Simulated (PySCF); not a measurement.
# CH₆OSi₂: core binding energies at several levels of theory, part 3 of 4

PySCF 2.14.0. Atoms count from 0.

## 7. Core-electron binding energies: HF, X2C

The job: settings as JSON, then the geometry in Å.

```
{"job": {"kind": "xps", "xc": "HF"}, "charge": 0, "multiplicity": 1}
O      1.484914    -1.665627    -0.071546
C      1.778044    -0.498260    -0.152964
Si     0.407292     0.872259    -0.101965
Si    -1.592550    -0.309766     0.184768
H      2.858279    -0.199517    -0.261065
H      0.466223     1.650849    -1.379984
H      0.713657     1.814857     1.020837
H     -1.795945    -1.229305    -0.973270
H     -1.522999    -1.094919     1.452412
H     -2.746745     0.637939     0.261655
```

With the program's defaults for keys left out, this is: delta-SCF UKS HF, pcX-2 on the ionised atom, pcseg-1 elsewhere, spin-free X2C.

Log:

```text
ground state, core basis on atom 0 (O), 125 functions
  cycle   1  E = -695.05921661  |g| = 7.15e-01
  cycle   2  E = -695.12856617  |g| = 6.18e-01
  cycle   3  E = -695.19596424  |g| = 6.36e-02
  cycle   4  E = -695.19829741  |g| = 2.24e-02
  cycle   5  E = -695.19858841  |g| = 8.70e-03
  cycle   6  E = -695.19864517  |g| = 3.68e-03
  cycle   7  E = -695.19865323  |g| = 1.01e-03
  cycle   8  E = -695.19865391  |g| = 1.80e-04
  E(ground) = -695.19865391 Eh
hole in O 1s of atom 0
  cycle   1  E = -674.60851213  |g| = 2.19e+00
  cycle   2  E = -675.11556902  |g| = 1.22e+00
  cycle   3  E = -675.43706466  |g| = 1.17e-01
  cycle   4  E = -675.44250206  |g| = 3.15e-02
  cycle   5  E = -675.44326627  |g| = 1.53e-02
  cycle   6  E = -675.44361131  |g| = 5.10e-03
  cycle   7  E = -675.44365780  |g| = 2.37e-03
  cycle   8  E = -675.44367029  |g| = 7.84e-04
  cycle   9  E = -675.44367179  |g| = 1.51e-04
  E(ion) = -675.44367179 Eh   <S^2> = 0.7755   hole on atom = 1.000   binding energy = 537.560 eV
ground state, core basis on atom 1 (C), 125 functions
  cycle   1  E = -695.17541924  |g| = 4.53e-02
  cycle   2  E = -695.17560526  |g| = 3.04e-02
  cycle   3  E = -695.17576626  |g| = 4.40e-03
  cycle   4  E = -695.17577127  |g| = 5.82e-04
  cycle   5  E = -695.17577154  |g| = 1.85e-04
  E(ground) = -695.17577154 Eh
hole in C 1s of atom 1
  cycle   1  E = -683.84130387  |g| = 1.48e+00
  cycle   2  E = -684.11025841  |g| = 9.30e-01
  cycle   3  E = -684.36876371  |g| = 2.38e-01
  cycle   4  E = -684.38960970  |g| = 6.96e-02
  cycle   5  E = -684.39255017  |g| = 2.97e-02
  cycle   6  E = -684.39499550  |g| = 2.89e-02
  cycle   7  E = -684.39516893  |g| = 2.90e-02
  cycle   8  E = -684.38679428  |g| = 1.72e-02
  cycle   9  E = -684.38576859  |g| = 9.62e-03
  cycle  10  E = -684.38477352  |g| = 7.02e-03
[... 30 cycles left out ...]
  cycle  41  E = -684.38421981  |g| = 5.06e-03
  cycle  42  E = -684.38422036  |g| = 5.06e-03
  cycle  43  E = -684.38412781  |g| = 5.38e-03
  cycle  44  E = -684.38383938  |g| = 6.59e-03
  cycle  45  E = -684.38274716  |g| = 1.21e-02
  cycle  46  E = -684.38312376  |g| = 1.02e-02
  cycle  47  E = -684.38143894  |g| = 1.82e-02
  cycle  48  E = -684.38443826  |g| = 4.46e-03
  cycle  49  E = -684.38499275  |g| = 5.03e-03
  cycle  50  E = -684.38311452  |g| = 1.02e-02
hole again with damping 0.5
  cycle   1  E = -683.84130387  |g| = 1.48e+00
  cycle   2  E = -684.11025841  |g| = 9.30e-01
  cycle   3  E = -684.38419365  |g| = 1.14e-01
  cycle   4  E = -684.38920875  |g| = 5.43e-02
  cycle   5  E = -684.39081945  |g| = 3.80e-02
  cycle   6  E = -684.39295379  |g| = 2.93e-02
  cycle   7  E = -684.39507836  |g| = 2.92e-02
  cycle   8  E = -684.39624636  |g| = 2.98e-02
  cycle   9  E = -684.38918224  |g| = 2.22e-02
  cycle  10  E = -684.38546813  |g| = 1.46e-02
[... 60 cycles left out ...]
  cycle  71  E = -684.38461562  |g| = 4.66e-03
  cycle  72  E = -684.38439109  |g| = 4.77e-03
  cycle  73  E = -684.38483867  |g| = 5.20e-03
  cycle  74  E = -684.38456474  |g| = 4.99e-03
  cycle  75  E = -684.38440180  |g| = 5.19e-03
  cycle  76  E = -684.38464311  |g| = 4.96e-03
  cycle  77  E = -684.38467172  |g| = 5.10e-03
  cycle  78  E = -684.38466167  |g| = 5.08e-03
  cycle  79  E = -684.38434496  |g| = 5.64e-03
  cycle  80  E = -684.38448567  |g| = 5.21e-03
hole again, all orbitals by overlap
  cycle   1  E = -683.84130387  |g| = 1.48e+00
  cycle   2  E = -684.11025841  |g| = 9.30e-01
  cycle   3  E = -684.38419365  |g| = 1.14e-01
  cycle   4  E = -684.38920875  |g| = 5.43e-02
  cycle   5  E = -684.39081945  |g| = 3.80e-02
  cycle   6  E = -684.39295379  |g| = 2.93e-02
  cycle   7  E = -684.39507836  |g| = 2.92e-02
  cycle   8  E = -684.39624636  |g| = 2.98e-02
  cycle   9  E = -684.38918224  |g| = 2.22e-02
  cycle  10  E = -684.38546813  |g| = 1.46e-02
[... 60 cycles left out ...]
  cycle  71  E = -684.38461562  |g| = 4.66e-03
  cycle  72  E = -684.38439109  |g| = 4.77e-03
  cycle  73  E = -684.38483867  |g| = 5.20e-03
  cycle  74  E = -684.38456474  |g| = 4.99e-03
  cycle  75  E = -684.38440180  |g| = 5.19e-03
  cycle  76  E = -684.38464311  |g| = 4.96e-03
  cycle  77  E = -684.38467172  |g| = 5.10e-03
  cycle  78  E = -684.38466167  |g| = 5.08e-03
  cycle  79  E = -684.38434496  |g| = 5.64e-03
  cycle  80  E = -684.38448567  |g| = 5.21e-03
  E(ion) = -684.38448567 Eh   <S^2> = 0.9427   hole on atom = 1.000   binding energy = 293.646 eV
ground state, core basis on atom 2 (Si), 136 functions
  cycle   1  E = -695.23579506  |g| = 7.26e-02
  cycle   2  E = -695.23597962  |g| = 7.00e-03
  cycle   3  E = -695.23599026  |g| = 2.04e-03
  cycle   4  E = -695.23599171  |g| = 6.99e-04
  cycle   5  E = -695.23599195  |g| = 2.41e-04
  E(ground) = -695.23599195 Eh
hole in Si 1s of atom 2
  cycle   1  E = -626.28154662  |g| = 4.32e+00
  cycle   2  E = -627.23022333  |g| = 1.03e+00
  cycle   3  E = -627.34025541  |g| = 1.19e-01
  cycle   4  E = -627.34368598  |g| = 6.24e-02
  cycle   5  E = -627.34515173  |g| = 9.06e-03
  cycle   6  E = -627.34521674  |g| = 3.41e-03
  cycle   7  E = -627.34523908  |g| = 1.96e-03
  cycle   8  E = -627.34525084  |g| = 1.09e-03
  cycle   9  E = -627.34525548  |g| = 5.35e-04
  cycle  10  E = -627.34525664  |g| = 3.96e-04
  E(ion) = -627.34525664 Eh   <S^2> = 0.7557   hole on atom = 1.000   binding energy = 1847.401 eV
hole in Si 2p of atom 2
  cycle   1  E = -690.99185092  |g| = 1.20e+00
  cycle   2  E = -691.28444172  |g| = 4.19e-01
  cycle   3  E = -691.31974208  |g| = 6.31e-02
  cycle   4  E = -691.32101243  |g| = 3.68e-02
  cycle   5  E = -691.32162995  |g| = 7.71e-03
  cycle   6  E = -691.32174067  |g| = 4.36e-03
  cycle   7  E = -691.32179535  |g| = 2.28e-03
  cycle   8  E = -691.32181485  |g| = 1.13e-03
  cycle   9  E = -691.32181948  |g| = 8.35e-04
  cycle  10  E = -691.32182210  |g| = 7.96e-04
[... 30 cycles left out ...]
  cycle  41  E = -691.32174276  |g| = 3.05e-03
  cycle  42  E = -691.32173532  |g| = 3.95e-03
  cycle  43  E = -691.32173865  |g| = 3.92e-03
  cycle  44  E = -691.32175280  |g| = 3.76e-03
  cycle  45  E = -691.32175384  |g| = 3.57e-03
  cycle  46  E = -691.32175982  |g| = 2.93e-03
  cycle  47  E = -691.32176271  |g| = 2.66e-03
  cycle  48  E = -691.32186596  |g| = 3.64e-03
  cycle  49  E = -691.32173429  |g| = 4.24e-03
  cycle  50  E = -691.32173370  |g| = 4.17e-03
hole again with damping 0.5
  cycle   1  E = -690.99185092  |g| = 1.20e+00
  cycle   2  E = -691.28444172  |g| = 4.19e-01
  cycle   3  E = -691.31750564  |g| = 1.42e-01
  cycle   4  E = -691.32070606  |g| = 5.52e-02
  cycle   5  E = -691.32130914  |g| = 2.43e-02
  cycle   6  E = -691.32162162  |g| = 7.97e-03
  cycle   7  E = -691.32173986  |g| = 4.70e-03
  cycle   8  E = -691.32178222  |g| = 3.31e-03
  cycle   9  E = -691.32181060  |g| = 1.43e-03
  cycle  10  E = -691.32181911  |g| = 8.65e-04
[... 60 cycles left out ...]
  cycle  71  E = -691.32172549  |g| = 2.18e-03
  cycle  72  E = -691.32174297  |g| = 2.26e-03
  cycle  73  E = -691.32187667  |g| = 3.61e-03
  cycle  74  E = -691.32187287  |g| = 8.10e-03
  cycle  75  E = -691.32191101  |g| = 1.22e-02
  cycle  76  E = -691.32175335  |g| = 2.38e-03
  cycle  77  E = -691.32177002  |g| = 2.75e-03
  cycle  78  E = -691.32175040  |g| = 2.33e-03
  cycle  79  E = -691.32168192  |g| = 9.53e-04
  cycle  80  E = -691.32164463  |g| = 1.40e-03
hole again, all orbitals by overlap
  cycle   1  E = -690.99185092  |g| = 1.20e+00
  cycle   2  E = -691.28444172  |g| = 4.19e-01
  cycle   3  E = -691.31750564  |g| = 1.42e-01
  cycle   4  E = -691.32070606  |g| = 5.52e-02
  cycle   5  E = -691.32130914  |g| = 2.43e-02
  cycle   6  E = -691.32162162  |g| = 7.97e-03
  cycle   7  E = -691.32173986  |g| = 4.70e-03
  cycle   8  E = -691.32178222  |g| = 3.31e-03
  cycle   9  E = -691.32181060  |g| = 1.43e-03
  cycle  10  E = -691.32181911  |g| = 8.65e-04
[... 60 cycles left out ...]
  cycle  71  E = -691.32172549  |g| = 2.18e-03
  cycle  72  E = -691.32174297  |g| = 2.26e-03
  cycle  73  E = -691.32187667  |g| = 3.61e-03
  cycle  74  E = -691.32187287  |g| = 8.10e-03
  cycle  75  E = -691.32191101  |g| = 1.22e-02
  cycle  76  E = -691.32175335  |g| = 2.38e-03
  cycle  77  E = -691.32177002  |g| = 2.75e-03
  cycle  78  E = -691.32175040  |g| = 2.33e-03
  cycle  79  E = -691.32168192  |g| = 9.53e-04
  cycle  80  E = -691.32164463  |g| = 1.40e-03
  E(ion) = -691.32164463 Eh   <S^2> = 0.7945   hole on atom = 1.002   binding energy = 106.515 eV
  2p3/2 = 106.315 eV   2p1/2 = 106.909 eV
ground state, core basis on atom 3 (Si), 136 functions
  cycle   1  E = -695.23410952  |g| = 7.17e-02
  cycle   2  E = -695.23426595  |g| = 5.95e-03
  cycle   3  E = -695.23427374  |g| = 1.79e-03
  cycle   4  E = -695.23427469  |g| = 9.94e-04
  cycle   5  E = -695.23427498  |g| = 2.35e-04
  E(ground) = -695.23427498 Eh
hole in Si 1s of atom 3
  cycle   1  E = -626.29161789  |g| = 4.32e+00
  cycle   2  E = -627.25183765  |g| = 1.01e+00
  cycle   3  E = -627.34831071  |g| = 7.54e-02
  cycle   4  E = -627.34963883  |g| = 1.53e-02
  cycle   5  E = -627.34975142  |g| = 8.41e-03
  cycle   6  E = -627.34979524  |g| = 2.98e-03
  cycle   7  E = -627.34981351  |g| = 1.69e-03
  cycle   8  E = -627.34982297  |g| = 7.02e-04
  cycle   9  E = -627.34982460  |g| = 2.58e-04
  E(ion) = -627.34982460 Eh   <S^2> = 0.7553   hole on atom = 1.000   binding energy = 1847.230 eV
hole in Si 2p of atom 3
  cycle   1  E = -691.00235749  |g| = 1.20e+00
  cycle   2  E = -691.30077040  |g| = 3.92e-01
  cycle   3  E = -691.32680338  |g| = 2.71e-02
  cycle   4  E = -691.32731133  |g| = 1.24e-02
  cycle   5  E = -691.32744168  |g| = 7.43e-03
  cycle   6  E = -691.32751338  |g| = 3.46e-03
  cycle   7  E = -691.32754649  |g| = 1.52e-03
  cycle   8  E = -691.32755408  |g| = 5.66e-04
  cycle   9  E = -691.32755489  |g| = 2.37e-04
  E(ion) = -691.32755489 Eh   <S^2> = 0.7630   hole on atom = 1.002   binding energy = 106.307 eV
  2p3/2 = 106.104 eV   2p1/2 = 106.698 eV
```

Run time: 79 s. Hardware: 1 thread of Arm Neoverse V1, shared host; peak memory 0.52 GiB.

Why it failed: The run did not converge. Numbers from the part that failed are no properties of the molecule.

## 8. X-ray photoelectron lines: SCAN, X2C

Settings changed since step 7:

```diff
@@ -1,2 +1,2 @@
-{"job": {"kind": "xps", "xc": "HF"}, "charge": 0, "multiplicity": 1}
+{"job": {"kind": "xps", "basis": "pcX-1"}, "charge": 0, "multiplicity": 1}
 O      1.484914    -1.665627    -0.071546
```

Level: delta-SCF UKS SCAN, pcX-1 on the ionised atom, pcseg-1 elsewhere, spin-free X2C.

Log:

```text
ground state, core basis on atom 0 (O), 104 functions
  cycle   1  E = -696.85039821  |g| = 7.44e-01
  cycle   2  E = -696.07633807  |g| = 2.03e+00
  cycle   3  E = -696.95075762  |g| = 1.04e-01
  cycle   4  E = -696.95278508  |g| = 4.92e-02
  cycle   5  E = -696.95341519  |g| = 1.53e-02
  cycle   6  E = -696.95347681  |g| = 5.07e-03
  cycle   7  E = -696.95348769  |g| = 1.00e-03
  cycle   8  E = -696.95349036  |g| = 1.62e-04
  E(ground) = -697.01852053 Eh
hole in O 1s of atom 0
  cycle   1  E = -676.34053215  |g| = 2.21e+00
  cycle   2  E = -675.03859471  |g| = 2.32e+00
  cycle   3  E = -676.78761919  |g| = 7.37e-01
  cycle   4  E = -676.95716850  |g| = 5.50e-01
  cycle   5  E = -677.14143633  |g| = 1.64e-01
  cycle   6  E = -677.16115995  |g| = 4.41e-02
  cycle   7  E = -677.16274156  |g| = 1.56e-02
  cycle   8  E = -677.16294338  |g| = 4.17e-03
  cycle   9  E = -677.16295851  |g| = 1.57e-03
  cycle  10  E = -677.16296327  |g| = 7.10e-04
  cycle  11  E = -677.16296312  |g| = 2.63e-04
  E(ion) = -677.22969182 Eh   <S^2> = 0.7672   hole on atom = 1.000   binding energy = 538.481 eV
ground state, core basis on atom 1 (C), 104 functions
  cycle   1  E = -696.95037854  |g| = 3.40e-02
  cycle   2  E = -696.95006044  |g| = 4.84e-02
  cycle   3  E = -696.95055025  |g| = 1.79e-02
  cycle   4  E = -696.95060402  |g| = 6.12e-03
  cycle   5  E = -696.95061156  |g| = 7.94e-04
  cycle   6  E = -696.95061423  |g| = 6.31e-05
  E(ground) = -697.01797267 Eh
hole in C 1s of atom 1
  cycle   1  E = -685.61395375  |g| = 1.49e+00
  cycle   2  E = -683.12330650  |g| = 2.27e+00
  cycle   3  E = -685.82331642  |g| = 7.43e-01
  cycle   4  E = -685.99559398  |g| = 6.55e-01
  cycle   5  E = -686.14456304  |g| = 2.53e-01
  cycle   6  E = -686.17241151  |g| = 3.53e-02
  cycle   7  E = -686.17358964  |g| = 1.45e-02
  cycle   8  E = -686.17406014  |g| = 1.03e-02
  cycle   9  E = -686.17450932  |g| = 7.03e-03
  cycle  10  E = -686.17470814  |g| = 4.30e-03
  cycle  11  E = -686.17472050  |g| = 1.36e-03
  cycle  12  E = -686.17472420  |g| = 5.17e-04
  cycle  13  E = -686.17472617  |g| = 2.71e-04
  E(ion) = -686.23988028 Eh   <S^2> = 0.8706   hole on atom = 1.000   binding energy = 293.287 eV
ground state, core basis on atom 2 (Si), 116 functions
  cycle   1  E = -697.04777790  |g| = 1.83e-01
  cycle   2  E = -697.04663121  |g| = 8.79e-02
  cycle   3  E = -697.04386367  |g| = 1.46e-01
  cycle   4  E = -697.04820922  |g| = 2.03e-02
  cycle   5  E = -697.04831341  |g| = 3.98e-03
  cycle   6  E = -697.04831550  |g| = 3.42e-04
  E(ground) = -697.07347574 Eh
hole in Si 1s of atom 2
  cycle   1  E = -628.11460037  |g| = 4.35e+00
  cycle   2  E = -627.92173118  |g| = 2.27e+00
  cycle   3  E = -628.26995530  |g| = 1.30e+00
  cycle   4  E = -628.99066364  |g| = 6.93e-01
  cycle   5  E = -629.15134936  |g| = 2.53e-01
  cycle   6  E = -629.18296676  |g| = 5.05e-02
  cycle   7  E = -629.18449737  |g| = 1.94e-02
  cycle   8  E = -629.18474075  |g| = 2.82e-03
  cycle   9  E = -629.18474535  |g| = 8.56e-04
  cycle  10  E = -629.18474730  |g| = 2.55e-04
  E(ion) = -629.21804877 Eh   <S^2> = 0.7526   hole on atom = 1.000   binding energy = 1846.440 eV
hole in Si 2p of atom 2
  cycle   1  E = -692.76869818  |g| = 1.23e+00
  cycle   2  E = -692.37528277  |g| = 1.31e+00
  cycle   3  E = -692.86451080  |g| = 7.22e-01
  cycle   4  E = -693.08162520  |g| = 2.12e-01
  cycle   5  E = -693.09729721  |g| = 7.72e-02
  cycle   6  E = -693.10113033  |g| = 1.72e-02
  cycle   7  E = -693.10130435  |g| = 4.38e-03
  cycle   8  E = -693.10131935  |g| = 1.42e-03
  cycle   9  E = -693.10132103  |g| = 4.91e-04
  E(ion) = -693.13866812 Eh   <S^2> = 0.7531   hole on atom = 1.002   binding energy = 107.072 eV
  2p3/2 = 106.852 eV   2p1/2 = 107.472 eV
ground state, core basis on atom 3 (Si), 116 functions
  cycle   1  E = -697.04729365  |g| = 1.81e-01
  cycle   2  E = -697.04739179  |g| = 3.57e-02
  cycle   3  E = -697.04741027  |g| = 3.11e-02
  cycle   4  E = -697.04763944  |g| = 2.09e-02
  cycle   5  E = -697.04772296  |g| = 3.33e-03
  cycle   6  E = -697.04772630  |g| = 3.18e-04
  E(ground) = -697.07325827 Eh
hole in Si 1s of atom 3
  cycle   1  E = -628.12100032  |g| = 4.35e+00
  cycle   2  E = -627.87143561  |g| = 2.20e+00
  cycle   3  E = -626.53528671  |g| = 1.49e+00
  cycle   4  E = -627.39112260  |g| = 1.37e+00
  cycle   5  E = -629.06375450  |g| = 5.24e-01
  cycle   6  E = -629.12055632  |g| = 3.73e-01
  cycle   7  E = -629.18277725  |g| = 5.65e-02
  cycle   8  E = -629.18449620  |g| = 2.44e-02
  cycle   9  E = -629.18485896  |g| = 1.13e-02
  cycle  10  E = -629.18492458  |g| = 2.53e-03
  cycle  11  E = -629.18492732  |g| = 7.57e-04
  cycle  12  E = -629.18492753  |g| = 1.63e-04
  E(ion) = -629.21858616 Eh   <S^2> = 0.7524   hole on atom = 1.000   binding energy = 1846.420 eV
hole in Si 2p of atom 3
  cycle   1  E = -692.77623147  |g| = 1.23e+00
  cycle   2  E = -692.60586932  |g| = 1.08e+00
  cycle   3  E = -693.06073604  |g| = 2.39e-01
  cycle   4  E = -693.09787066  |g| = 1.04e-01
  cycle   5  E = -693.09933210  |g| = 9.00e-02
  cycle   6  E = -693.10280112  |g| = 2.11e-02
  cycle   7  E = -693.10301590  |g| = 3.56e-03
  cycle   8  E = -693.10302516  |g| = 8.30e-04
  cycle   9  E = -693.10302631  |g| = 2.81e-04
  E(ion) = -693.14003723 Eh   <S^2> = 0.7522   hole on atom = 1.002   binding energy = 107.028 eV
  2p3/2 = 106.825 eV   2p1/2 = 107.445 eV
```

Wall time 20 s (1 thread of Arm Neoverse V1, shared host); peak memory 0.52 GiB.

Binding energies by hole, beside the orbital energy of the ground state; the difference holds orbital relaxation and, for a density functional, its self-interaction error:

| hole | stands for | environment | ΔSCF (eV; 2p as the shell's mean) | −ε (eV) | ⟨S²⟩ |
| --- | --- | --- | --- | --- | --- |
| O1s on O0 | O0 | carbonyl oxygen | 538.48 | 516.9 | 0.767 |
| C1s on C1 | C1 | carbonyl carbon | 293.29 (doubtful) | 276.1 | 0.871 |
| Si1s on Si2 | Si2 | silicon bonded to C, Si, 2 H | 1846.44 | 1793.6 | 0.753 |
| Si2p on Si2 | Si2 | silicon bonded to C, Si, 2 H | 107.06 | 96.5 | 0.753 |
| Si1s on Si3 | Si3 | silicon bonded to Si, 3 H | 1846.42 | 1793.4 | 0.752 |
| Si2p on Si3 | Si3 | silicon bonded to Si, 3 H | 107.03 | 96.3 | 0.752 |

Doubtful: the ion did not converge, its hole moved, or its ⟨S²⟩ is well above 0.75.

With the spin-orbit splitting: Si2 2p3/2 106.85, 2p1/2 107.47 eV; Si3 2p3/2 106.83, 2p1/2 107.45 eV. The table gives each 2p level as the mean over the whole 2p shell (two parts 2p3/2, one part 2p1/2), which differs a little from the single hole in the log.

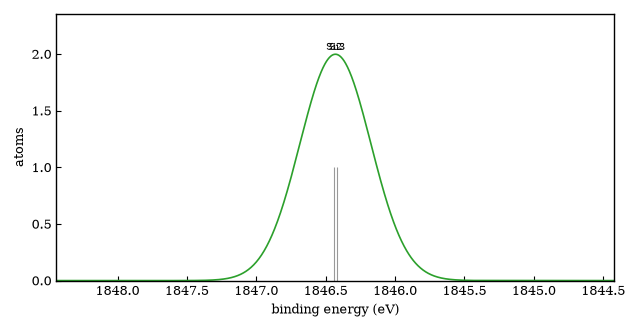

The Si1s photoelectron lines, weighted by the number of atoms. Lines are broadened to a width of 0.60 eV (Gaussian).

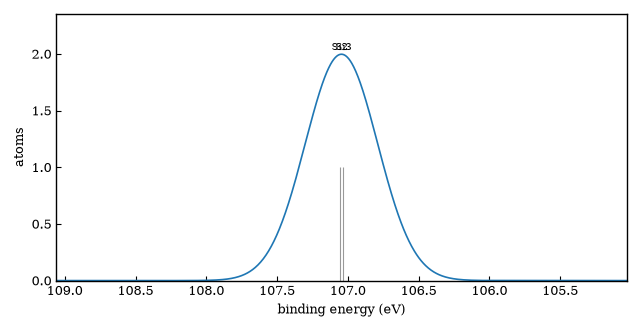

The Si2p photoelectron lines, weighted by the number of atoms. Lines are broadened to a width of 0.60 eV (Gaussian).

[end of part 3 of 4]
